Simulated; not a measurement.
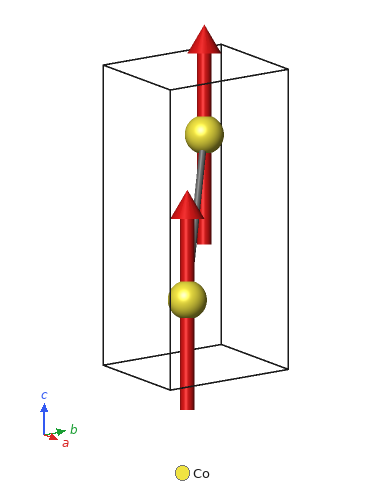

The figure gives a ball-and-stick picture of the atoms, viewed slightly off an axis. One simulation cell is framed, with atoms on its boundary repeated. Arrows are the site magnetic moments above 0.25 μB; longer means larger, and red and blue are up and down (without spin-orbit coupling the axis itself is arbitrary).

This is the state reached for Co. Method used: DFT PBE, scalar-relativistic, plane waves, PAW. It ran with plane waves up to 600 eV, a 20×20×10 k-point grid, Gaussian smearing of 0.05 eV, collinear spins.

Name the magnetic order and give the moments.

Ferromagnetic (within this cell). Site moments: 2 Co +1.7 μB. The net spin moment of the whole cell is 3.2 μB.

Its origin is the standard structure of this element. Earlier steps of the study may have refined or changed the cell and positions. A calculation with the program used it as input.

Cost: a run of the PBE single point behind this (2 atoms in its input) took 17 s (wall time) on 2 threads (processor not recorded). The program was a development build.
